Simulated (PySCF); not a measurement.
**C6H10F2SSi (SMILES C#C[C@H](CSCC)[SiH](F)F): density, localisation and related maps**

Input file:

```
{"job": {"kind": "nmr", "xc": "PBE0", "basis": "pcSseg-1"}, "charge": 0, "multiplicity": 1}
C     -2.997777     1.858806    -1.444628
C     -2.404453     1.181964    -0.656666
C     -1.653398     0.376075     0.285449
C     -0.201930     0.860370     0.356581
S      0.725315     0.415441    -1.158322
C      2.019846    -0.678664    -0.471579
C      3.108749     0.094571     0.247745
Si    -1.757280    -1.475492    -0.157777
F     -0.771122    -2.257598     0.839781
F     -3.183836    -2.016521     0.326110
H     -3.524390     2.453375    -2.129045
H     -2.106469     0.526201     1.276843
H     -0.160568     1.945560     0.458088
H      0.312319     0.395139     1.195398
H      1.536229    -1.403587     0.181525
H      2.422980    -1.198001    -1.340080
H      3.870534    -0.591291     0.612446
H      2.705286     0.642479     1.096850
H      3.574509     0.806871    -0.428862
H     -1.519691    -1.925019    -1.502589
```

Command:

```sh
OMP_NUM_THREADS=1 python probes_run.py task.json out
```

Geometry: GFN2-xTB.

Theory: PySCF, PBE0/pcSseg-1, SCF density, gas phase, non-relativistic.

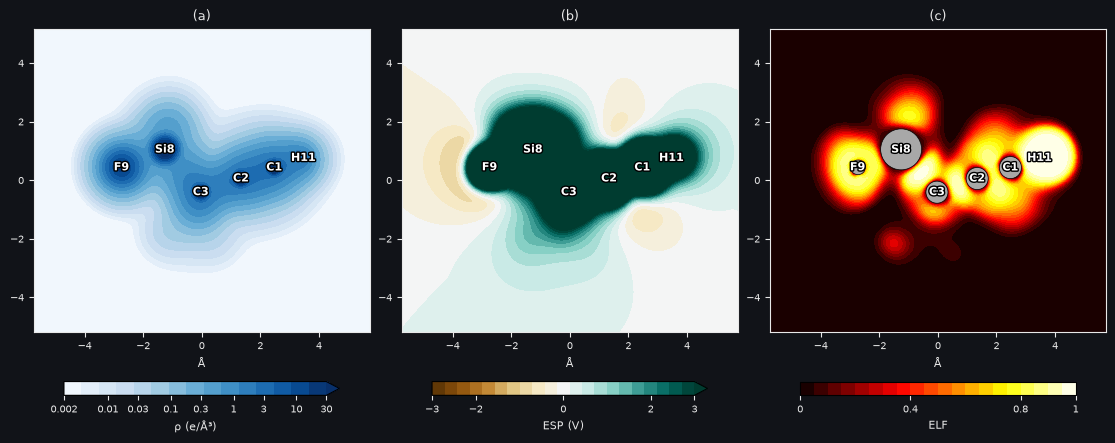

Figure 1. (a) electron density; (b) molecular electrostatic potential; (c) electron localisation function on the plane of atoms C2, C3 and Si8. Grey discs cover the atomic cores in the ELF map.

Question: Read the bonding off the picture.

Answer: The section cuts through C, Si, F and H sites.
C–C (1.20 Å): the density is about 2.7 e/Å³ at the midpoint; the ELF peaks at about 0.80 between the atoms: a multiple bond.
Si–F (1.61 Å): ρ is about 1.1 e/Å³ halfway; the ELF peaks at about 0.85 in the valence shell of F, 0.6 Å from its nucleus, and is about 0.50 at the midpoint.
C–Si (1.91 Å): ρ at the midpoint is about 0.95 e/Å³; the ELF peaks at about 1 between the atoms; a covalent bond.
C–H (1.05 Å): the density is about 2.1 e/Å³ at the midpoint; the ELF climbs to about 1 towards the hydrogen, as it does in any bond to H (an ordinary covalent bond to hydrogen).
The ELF also peaks beside F9, away from the bonds: lone-pair regions.
In this plane, outside the dense part of the molecule, the potential is most negative (−1.0 V) near F9.

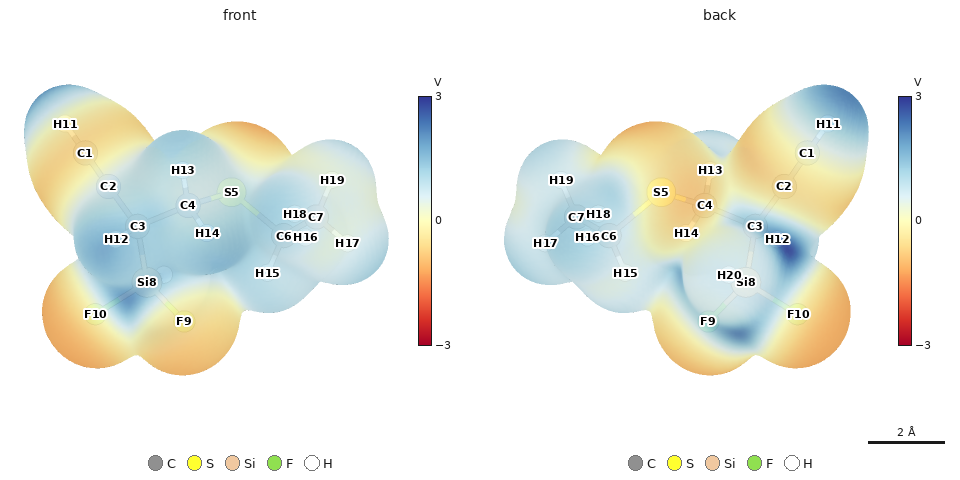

Figure 2. The molecular electrostatic potential painted on the density surface at 0.004 e/bohr³, seen from the front and from behind; the colour scale runs from red (negative) to blue (positive).

Question: Describe the electrostatic potential map.

Answer: The most negative region (about −1.1 V) lies over S5 and F10, the most positive (about +2.3 V) over Si8.

Timing: the PBE0/pcSseg-1 NMR shielding run behind this (20 atoms in its input) took 1.9 min of wall time on one thread of Arm Neoverse N1, with a peak memory of 1.1 GiB. The host was shared with other jobs.
